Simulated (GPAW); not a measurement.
# Sc L₃ ELNES/XANES of Sc3InB (Pm-3m) from DFT, part 2 of 3

What does one-electron theory with a core hole give for the Sc L₃ edge of Sc3InB (Pm-3m)?

GPAW 26.7.0; X-ray absorption from dipole matrix elements to empty bands, plane-wave PAW LDA.

So far. Step 2 (The field without a hole): The mesh shows no gap, so the system is treated as a metal and the core electron is put at the Fermi level (neutral cell). Step 3 (Spectrum without a core hole, Sc atom 2): Main maxima below 30 eV (height): 3.0 eV (3.16), 4.4 eV (3.10), 8.3 eV (0.97), 14.3 eV (0.58) and 19.4 eV (0.48). At an L edge the dipole rule selects empty d (and weakly s) states on the absorber, and the strong line at the onset measures the empty part of its d band.

## 5. Spectrum with XCH, Sc atom 2

The holes are 7.9 Å apart. In GPAW the data set carries the hole's charge, so charge=0 means a charged cell and charge=-1 a neutral one. The excited electron is kept in the cell, where it fills the lowest empty states and screens the hole. After the field has converged, empty bands are computed with the density fixed and the dipole matrix elements are summed.

Contents of xas.py:

```python
import numpy as np
from ase import Atoms
from ase.parallel import parprint, paropen
from gpaw import GPAW, PW, FermiDirac, Mixer, MixerDif, setup_paths
from gpaw.test import gen
setup_paths.insert(0, '.')
gen('Sc', name='fch2p', xcname='LDA', corehole=(2, 1, 1), write_xml=True)
from gpaw.mpi import world
world.barrier()

atoms = Atoms('In4Sc12B4',
    cell=[[4.56, 4.56, 4.56],
     [-4.56, 4.56, -4.56],
     [-4.56, -4.56, 4.56]],
    scaled_positions=[[0, 0, 0],
     [0, 0.5, 0.5],
     [0.5, 0, 0.5],
     [0.5, 0.5, 0],
     [0.25, 0, 0.75],
     [0.25, 0.5, 0.25],
     [0.75, 0, 0.25],
     [0.75, 0.5, 0.75],
     [0.25, 0.75, 0],
     [0.25, 0.25, 0.5],
     [0.75, 0.75, 0.5],
     [0.75, 0.25, 0],
     [0.5, 0.25, 0.25],
     [0.5, 0.75, 0.75],
     [0, 0.25, 0.75],
     [0, 0.75, 0.25],
     [0.5, 0, 0],
     [0.5, 0.5, 0.5],
     [0, 0, 0.5],
     [0, 0.5, 0]],
    pbc=True)
atoms.calc = calc = GPAW(legacy_gpaw=True, mode=PW(430, force_complex_dtype=True), xc='LDA', setups={4: 'fch2p'},
    kpts={'size': (3, 3, 3), 'gamma': True}, occupations=FermiDirac(0.1),
    charge=-1, mixer=Mixer(0.1, 5, 50), maxiter=150,
    convergence={'density': 0.0001, 'eigenstates': 1e-6}, txt='scf.txt')
energy = atoms.get_potential_energy() + calc.get_reference_energy()
ef = calc.get_fermi_level()
out = dict(energy=energy, fermi=ef, forces=atoms.get_forces().tolist())
parprint(f'all-electron energy {energy:.4f} eV, Fermi level {ef:.4f} eV')
ev = np.array([[calc.get_eigenvalues(k, s) for k in range(len(calc.get_ibz_k_points()))] for s in range(calc.get_number_of_spins())])
out['homo'], out['lumo'], out['counts'] = ev[ev < ef].max(), ev[ev > ef].min(), sorted(set((ev < ef).sum((0, 2)).tolist()))
out['filled'] = (ev[:, 0] < ef).sum(1).tolist()

from ase.units import Ha
from gpaw.xas import dipole_matrix_elements
nb = int(calc.get_number_of_electrons() / 2) + 288
top, nb = nb, nb + 8 + nb // 12
nscf = calc.fixed_density(kpts={'size': (3, 3, 3), 'gamma': True}, nbands=nb,
    convergence={'bands': top, 'eigenstates': 5e-3}, maxiter=60, txt='nscf.txt')
cell = atoms.cell.array
ops = [cell.T @ U.T @ np.linalg.inv(cell.T) for U in nscf.wfs.kd.symmetry.op_scc]
E = np.arange(-6, 34, 0.1)
fwhm = np.interp(E, [4, 25], [0.9, 3.5])
Y, X, zero, highest = 0, 0, 1e9, 1e9
for spin in range(nscf.get_number_of_spins()):
    wfs = nscf.wfs
    mine = wfs.bd.get_slice()  # this rank's bands
    A = dipole_matrix_elements(wfs.setups[4])
    eps = np.zeros((wfs.kd.nibzkpts, nb))
    d = np.zeros((3, A.shape[1], wfs.kd.nibzkpts, nb), complex)
    for kpt in wfs.kpt_u:
        if kpt.s == spin and 4 in kpt.P_ani:
            eps[kpt.k, mine] = kpt.eps_n * Ha
            d[:, :, kpt.k, mine] = (kpt.weight * wfs.nspins / 2) ** 0.5 * np.inner(A, kpt.P_ani[4])
    world.sum(eps)
    world.sum(d)
    T = np.einsum('amkn,bmkn->abkn', d, d.conj()).real
    T = sum(np.einsum('ai,ijkn,bj->abkn', R, T, R) for R in ops) / len(ops)
    empty = eps > ef
    zero, highest = min(zero, eps[empty].min()), min(highest, eps[:, top - 1].min())
    lines = [(eps, T, empty)] if spin == 0 else lines + [(eps, T, empty)]
for eps, T, empty in lines:
    f = np.einsum('aakn->akn', T).reshape(3, -1)
    x = eps.ravel() - zero
    w = np.interp(x, E, fwhm) / 2.35482
    g = np.exp(-0.5 * ((E[:, None] - x) / w) ** 2) / (w * (2 * np.pi) ** 0.5)
    Y = Y + (f * empty.ravel()) @ g.T
    X = X + (f * ~empty.ravel()) @ g.T
out.update(E=E.round(2).tolist(), xas=Y.tolist(), xes=X.tolist(), zero=zero, valid=highest - zero, nk=len(eps), nb=nb)
for i in range(0, len(E), 10):
    parprint(f'{E[i]:7.2f}', *(f'{v:10.3e}' for v in Y[:, i]))
import json
with paropen('out.json', 'w') as f:
    json.dump(out, f)
```

Started as:

```sh
$ OMP_NUM_THREADS=1 mpirun -n 4 gpaw python xas.py
```

Numbers of over 12 decimals in the logs are rounded to 6 here.

The program printed:

```text
Input parameters:
  charge: -1
  convergence: {density: 0.0001,
                eigenstates: 1e-06}
  kpts: {gamma: True,
         size: (3, 3, 3)}
  maxiter: 150
  mixer: {backend: pulay,
          beta: 0.1,
          method: separate,
          nmaxold: 5,
          weight: 50}
  mode: {ecut: 430.0,
         force_complex_dtype: True,
         name: pw}
  occupations: {fixmagmom: False,
                name: fermi-dirac,
                width: 0.1}
  setups: {4: fch2p}

Initialize ...

[... PAW data sets ...]

Reference energy: -890475.269799  # eV

Spin-paired calculation

[... convergence settings ...]
Symmetries present (total): 4
  [... symmetry matrices ...]

27 k-points: 3 x 3 x 3 Monkhorst-Pack grid
8 k-points in the irreducible part of the Brillouin zone
       k-points in crystal coordinates                weights
   0:     0.00000000    0.00000000    0.00000000          1/27
   1:     0.00000000    0.33333333    0.00000000          2/27
   2:     0.33333333   -0.33333333    0.33333333          2/27
   3:     0.33333333    0.00000000   -0.33333333          2/27
   4:     0.33333333    0.00000000    0.00000000          8/27
   5:     0.33333333    0.33333333   -0.33333333          4/27
   6:     0.33333333    0.33333333    0.00000000          4/27
   7:     0.33333333    0.33333333    0.33333333          4/27

Wave functions: Plane wave expansion
  Cutoff energy: 430.000 eV
  Number of coefficients (min, max): 7662, 7707
  Pulay-stress correction: 0.000000 eV/Ang^3 (de/decut=0.000000)
  Using FFTW library
  Wavefunction extrapolation:
    Improved wavefunction reuse through dual PAW basis

Occupation numbers: Fermi-Dirac:
  width: 0.1000  # eV

Eigensolver
   Davidson(niter=2)

Densities:
  Coarse grid: 40*40*40 grid
  Fine grid: 80*80*80 grid
  Total Charge: 0.000000

Density mixing:
  Method: separate
  Backend: pulay
  Linear mixing parameter: 0.1
  old densities: 5
  Width of damping distribution: 1.1
  Damping of long wavelength oscillations: 50

[... Hamiltonian set-up ...]
Number of atoms: 20
Number of atomic orbitals: 208
Number of bands in calculation: 123
Number of valence electrons: 197
Bands to converge: occupied

... initialized

Initializing position-dependent things.

Density initialized from atomic densities
Creating initial wave functions:
  123 bands from LCAO basis set

                Sc         Sc
                 Sc          Sc
                    In
          Sc Sc B     Sc   B
              Sc       In

       Sc    B  Sc
         In      Sc In
          Sc    B

Atomic positions and initial magnetic moments

Positions:
   0 In     0.000000    0.000000    0.000000    ( 0.0000,  0.0000,  0.0000)
   1 In    -4.560000    0.000000    0.000000    ( 0.0000,  0.0000,  0.0000)
   2 In     0.000000    0.000000    4.560000    ( 0.0000,  0.0000,  0.0000)
   3 In     0.000000    4.560000    0.000000    ( 0.0000,  0.0000,  0.0000)
   4 Sc    -2.280000   -2.280000    4.560000    ( 0.0000,  0.0000,  0.0000)
   5 Sc    -2.280000    2.280000    0.000000    ( 0.0000,  0.0000,  0.0000)
   6 Sc     2.280000    2.280000    4.560000    ( 0.0000,  0.0000,  0.0000)
[...]
17 B     -2.280000    2.280000    2.280000    ( 0.0000,  0.0000,  0.0000)
  18 B     -2.280000   -2.280000    2.280000    ( 0.0000,  0.0000,  0.0000)
  19 B     -2.280000    2.280000   -2.280000    ( 0.0000,  0.0000,  0.0000)

Unit cell:
           periodic     x           y           z      points  spacing
  1. axis:    yes    4.560000    4.560000    4.560000    40     0.1612
  2. axis:    yes   -4.560000    4.560000   -4.560000    40     0.1612
  3. axis:    yes   -4.560000   -4.560000    4.560000    40     0.1612

  Lengths:   7.898152   7.898152   7.898152
  Angles:  109.471221 109.471221 109.471221

Effective grid spacing dv^(1/3) = 0.1810

iter:   1  -187.207995
iter:   2  -140.419560   +0.26  -0.93
iter:   3  -131.973609   -0.07  -1.19
iter:   4  -138.749599   +0.31  -1.28
iter:   5  -129.377753   -0.18  -1.32
iter:   6  -128.363099   -0.60  -1.56
iter:   7  -128.139489   -1.06  -1.62
iter:   8  -127.671831   -1.34  -1.69
iter:   9  -127.685458   -1.25  -1.96
iter:  10  -127.713726c  -1.71  -2.32
iter:  11  -127.685713c  -1.98  -2.36
iter:  12  -127.684074c  -2.32  -2.43
iter:  13  -127.690884c  -2.39  -2.42
iter:  14  -127.699557c  -2.45  -2.26
iter:  15  -127.663047c  -2.50  -2.27
iter:  16  -127.664380c  -3.08  -2.97
[...]
iter:  20  -127.663183c  -4.30  -3.54
iter:  21  -127.663026c  -4.55  -3.72
iter:  22  -127.663097c  -4.73  -3.87
iter:  23  -127.663238c  -4.82  -4.04c
iter:  24  -127.663233c  -5.20  -4.34c
iter:  25  -127.663214c  -5.44  -4.42c
iter:  26  -127.663174c  -5.63  -4.49c
iter:  27  -127.663199c  -5.97  -4.64c
iter:  28  -127.663200c  -6.14c -4.73c

Converged after 28 iterations.

Dipole moment: (0.289717, 0.289717, -0.000000) |e|*Ang

Energy contributions relative to reference atoms: (reference = -890475.269799)

Kinetic:        +88.700173
Potential:      -73.948879
External:        +0.000000
XC:            -145.368654
Entropy (-ST):   -0.570882
Local:           +3.239602
SIC:             +0.000000
--------------------------
Free energy:   -127.948641
Extrapolated:  -127.663200

Showing only first 2 kpts
 Kpt  Band  Eigenvalues  Occupancy
  0    96      6.22676    1.09953
  0    97      6.22676    1.09953
  0    98      6.23490    1.05912
  0    99      6.43592    0.26207

  1    96      6.03310    1.78876
  1    97      6.06454    1.72159
  1    98      6.20949    1.18410
[...]
Fermi level: 6.24673

No gap
No difference between direct/indirect transitions

Forces in eV/Ang:
  0 In    0.14873    0.14873    0.00000
  1 In   -0.14874    0.14874    0.00000
  2 In   -0.14873   -0.14873    0.00000
  3 In    0.14874   -0.14874    0.00000
  4 Sc    0.00000    0.00000    0.00000
  5 Sc   -0.00000   -0.00000    0.00000
  6 Sc    0.00000    0.00000    0.00000
[...]
17 B     0.00000    0.00000    0.00000
 18 B    -0.00000   -0.00000    0.94848
 19 B     0.00000    0.00000    0.00000
Scalar-relativistic atomic LDA calculation for Sc (Scandium, Z=21)
Core hole in 2p state (2p occupation: 5.0)
600 radial gridpoints.
|------------------------------------------------|
|------------------------------------------------|
[... the atom generator's iteration count ...]

Energy contributions:
-------------------------
Kinetic:     +752.334494
XC:           -35.276814
Potential:  -1464.161874
-------------------------
Total:       -747.104195

state      eigenvalue         ekin         rmax
-----------------------------------------------
1s^2.0 :  -163.653369   213.638239        0.048
2s^2.0 :   -19.034523    37.657696        0.281
2p^5.0 :   -16.055463    36.630758        0.229
3s^2.0 :    -2.657846     8.218445        0.892
3p^6.0 :    -1.858925     7.158889        0.914
3d^1.0 :    -0.644532     4.682678        0.913
4s^2.0 :    -0.435784     1.257967        2.661
4p^0.0 :    -0.287831     0.914088        3.136
-----------------------------------------------
(units: Bohr and Hartree)

Generating PAW setup
Kinetic energy of the core from tauc = 689.238444
Cutoffs:
rc(s)=2.320
rc(p)=2.420
rc(d)=2.260
rc(vbar)=2.260
rc(comp)=2.320
rc(nct)=2.420

Kinetic energy of the core states: 685.745661
Charge: 1.0
Core electrons: 9.0
Valence electrons: 11.0
Pseudo-core charge: 0.000001
Shape function alpha=1.858
Pseudo-electron charge 4.482140
state    eigenvalue         norm
--------------------------------
3s(2) :    -2.657846     0.395179
4s(2) :    -0.435784     0.976173
3p(6) :    -1.858925     0.227066
4p(0) :    -0.287831     0.974352
3d(1) :    -0.644532     0.377041
*d    :     0.355468
--------------------------------

Diagonalizing with gridspacing h=0.050

state   all-electron     PAW
-------------------------------
3s:      -2.657846    -2.658317
3p:      -1.858925    -1.859854
3d:      -0.644532    -0.645230
*f:                   -0.029666
-------------------------------
all-electron energy -890602.9330 eV, Fermi level 6.2467 eV
[...]
31.00  2.617e-04  2.617e-04  2.793e-04
  32.00  2.841e-04  2.841e-04  3.029e-04
  33.00  3.059e-04  3.059e-04  3.270e-04
```

The job ended after 3.7 min (4 MPI ranks of Intel Xeon 6975P-C (Granite Rapids), shared host; peak memory 0.79 GiB; 15 min of CPU time).

The Sc L₃ spectrum, Sc atom 2, excited-electron core hole (neutral cell) (energy from the lowest empty level; intensity scaled to a mean of 1 over the first 20 eV):

| E (eV) | intensity |
| --- | --- |
| -2.0 | 0.00 |
| -0.5 | 0.20 |
| 1.0 | 4.11 |
| 2.5 | 2.55 |
| 4.0 | 1.87 |
| 5.5 | 0.69 |
| 7.0 | 0.64 |
| 8.5 | 0.55 |
| 10.0 | 0.40 |
| 11.5 | 0.36 |
| 13.0 | 0.43 |
| 14.5 | 0.45 |
| 16.0 | 0.27 |
| 17.5 | 0.33 |
| 19.0 | 0.42 |
| 20.5 | 0.37 |
| 22.0 | 0.35 |
| 23.5 | 0.34 |
| 25.0 | 0.34 |
| 26.5 | 0.35 |
| 28.0 | 0.33 |
| 29.5 | 0.30 |
| 31.0 | 0.30 |

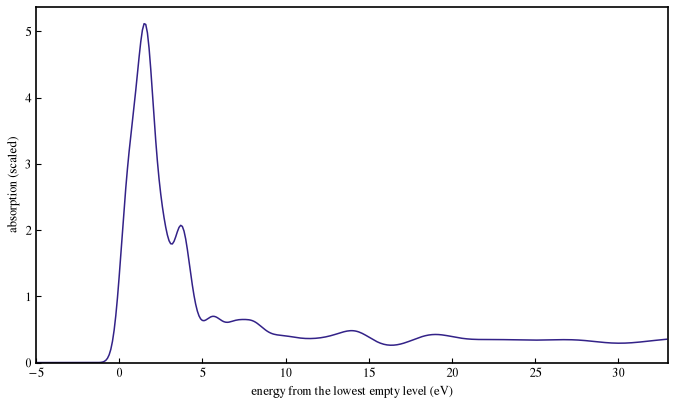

The Sc L₃ edge, Sc atom 2, excited-electron core hole (neutral cell): main maxima at 1.5, 3.7 and 14.0 eV.

Main maxima below 30 eV (height): 1.5 eV (5.12), 3.7 eV (2.07), 14.0 eV (0.48) and 19.0 eV (0.42). 

The total-energy difference is 398.40 eV. Two terms are added: -1.39 eV, since the hole is spin-paired here and a spin-polarised one costs that much less in the free atom (computed apart); −1.63 eV, a third of the tabulated L₂–L₃ splitting, since the scalar-relativistic hole is their mean. The photon energy is then 395.38 eV. The tabulated edge of the element is 398.7 eV. The functional leaves an error of a few eV in such absolute values.

## 6. Spectrum with FCH, Sc atom 2

The holes are 7.9 Å apart. In GPAW the data set carries the hole's charge, so charge=0 means a charged cell and charge=-1 a neutral one. The excited electron is left out and a uniform background balances the charge. After the field has converged, empty bands are computed with the density fixed and the dipole matrix elements are summed.

Changed against the first core-hole run: core hole to FCH.

xas.py, as its differences from that of step 5:

```diff
@@ -37,3 +37,3 @@
     kpts={'size': (3, 3, 3), 'gamma': True}, occupations=FermiDirac(0.1),
-    charge=-1, mixer=Mixer(0.1, 5, 50), maxiter=150,
+    charge=0, mixer=Mixer(0.1, 5, 50), maxiter=150,
     convergence={'density': 0.0001, 'eigenstates': 1e-6}, txt='scf.txt')
```

The program printed:

```text
Input parameters:
  convergence: {density: 0.0001,
                eigenstates: 1e-06}
  kpts: {gamma: True,
         size: (3, 3, 3)}
  maxiter: 150
  mixer: {backend: pulay,
          beta: 0.1,
          method: separate,
          nmaxold: 5,
          weight: 50}
  mode: {ecut: 430.0,
         force_complex_dtype: True,
         name: pw}
  occupations: {fixmagmom: False,
                name: fermi-dirac,
[...]
*d    :     0.355468
--------------------------------

Diagonalizing with gridspacing h=0.050

state   all-electron     PAW
-------------------------------
3s:      -2.657846    -2.658317
3p:      -1.858925    -1.859854
3d:      -0.644532    -0.645230
*f:                   -0.029666
-------------------------------
all-electron energy -890609.0992 eV, Fermi level 6.2131 eV
[...]
32.00  2.779e-04  2.779e-04  2.961e-04
  33.00  3.006e-04  3.006e-04  3.215e-04
[key lines of the parts left out:]
Converged after 31 iterations.
Dipole moment: (0.291160, 0.291160, -0.000000) |e|*Ang
Free energy:   -134.177310
Fermi level: 6.21309
```

The job ended after 3.8 min (4 MPI ranks; peak memory 0.79 GiB; 15 min of CPU time).

| E (eV) | first run | this run |
| --- | --- | --- |
| -2.0 | 0.00 | 0.00 |
| -1.0 | 0.01 | 0.00 |
| 0.0 | 1.29 | 0.75 |
| 1.0 | 4.11 | 3.64 |
| 2.0 | 4.07 | 4.75 |
| 3.0 | 1.84 | 2.03 |
| 4.0 | 1.87 | 2.02 |
| 5.0 | 0.64 | 0.70 |
| 6.0 | 0.66 | 0.68 |
| 7.0 | 0.64 | 0.61 |
| 8.0 | 0.63 | 0.63 |
| 9.0 | 0.46 | 0.49 |
| 10.0 | 0.40 | 0.40 |
| 11.0 | 0.37 | 0.37 |
| 12.0 | 0.37 | 0.36 |
| 13.0 | 0.43 | 0.40 |
| 14.0 | 0.48 | 0.47 |
| 15.0 | 0.39 | 0.41 |
| 16.0 | 0.27 | 0.28 |
| 17.0 | 0.29 | 0.27 |
| 18.0 | 0.38 | 0.35 |
| 19.0 | 0.42 | 0.41 |
| 20.0 | 0.39 | 0.40 |
| 21.0 | 0.36 | 0.36 |
| 22.0 | 0.35 | 0.34 |
| 23.0 | 0.35 | 0.34 |
| 24.0 | 0.34 | 0.34 |
| 25.0 | 0.34 | 0.34 |
| 26.0 | 0.34 | 0.34 |
| 27.0 | 0.35 | 0.34 |
| 28.0 | 0.33 | 0.33 |
| 29.0 | 0.31 | 0.31 |
| 30.0 | 0.29 | 0.29 |
| 31.0 | 0.30 | 0.30 |
| 32.0 | 0.33 | 0.32 |

The scaled spectrum changes by 14 % r.m.s. A shift of +0.2 eV leaves 1 %. The highest intensity below 24 eV goes from 1.5 eV (5.12) to 1.7 eV (5.10).

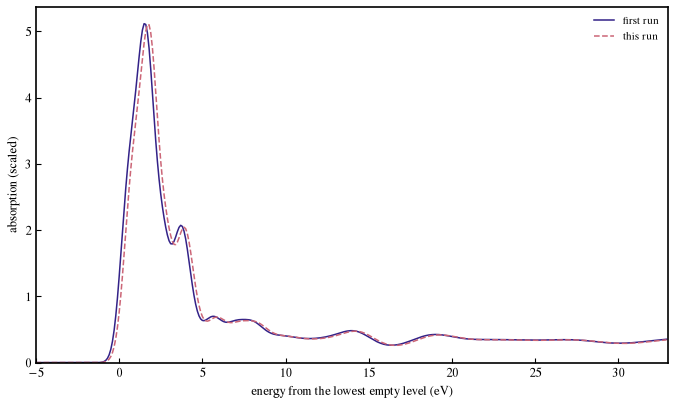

The effect of the change (core hole to FCH).

The photon energy of the zero moves by +0.06 eV.

(Part 2 of 3 ends here.)

[Banner, clock and machine lines of the logs are left out without a mark of their own.]

[Logs are printed without paths, hosts, clocks, repeated set-up lines and the standing remarks that a program may print on its own settings, such as how far it seeks lower states.]

[Hosts, paths, dates, database ids (printed as entryN), source tags and the programs' standing remarks are cut or masked in the printed files.]

[Lists of maxima count a maximum above −3 eV only where it reaches 4 % of the highest in the window and stands out from its surroundings by 2 % of it (1.5 % where it reaches 55 %); shoulders and weaker maxima are passed over, and of the rest the first, up to two pre-edge ones and the few strongest are named.]
